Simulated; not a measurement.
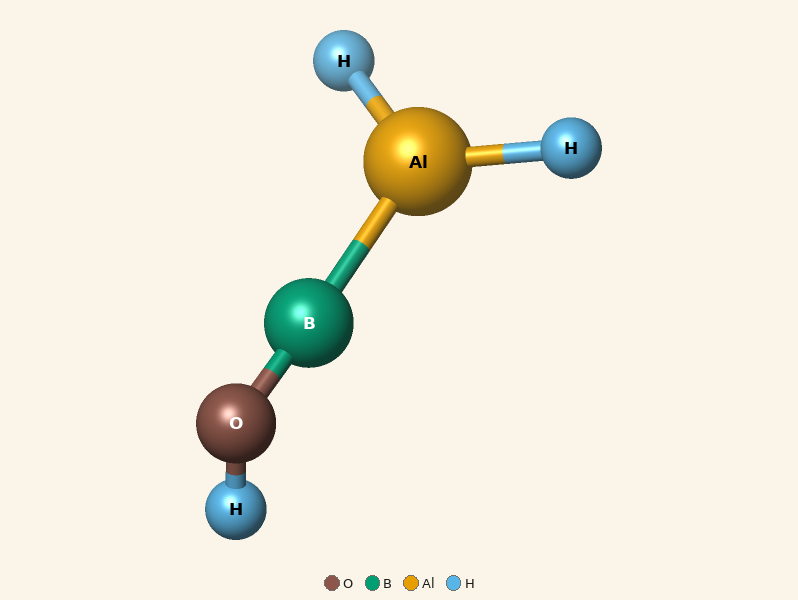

The species is neutral and a spin doublet. The geometry was computed by an optimisation with PBE0-D4/def2-TZVP. No frequency run is at hand to confirm it as a minimum. Level of theory: UKS PBE0-D4/def2-TZVPP.

Computed properties:

The species is AlBH3O.
- HOMO energy (Kohn–Sham orbital): −5.01 eV
- ⟨S²⟩ of the determinant: 0.754

Time and hardware: the PBE0-D4/def2-TZVPP run behind this (6 atoms in its input) took 3 s on 2 threads of Arm Neoverse V2. The host was shared, and the program was a development build.
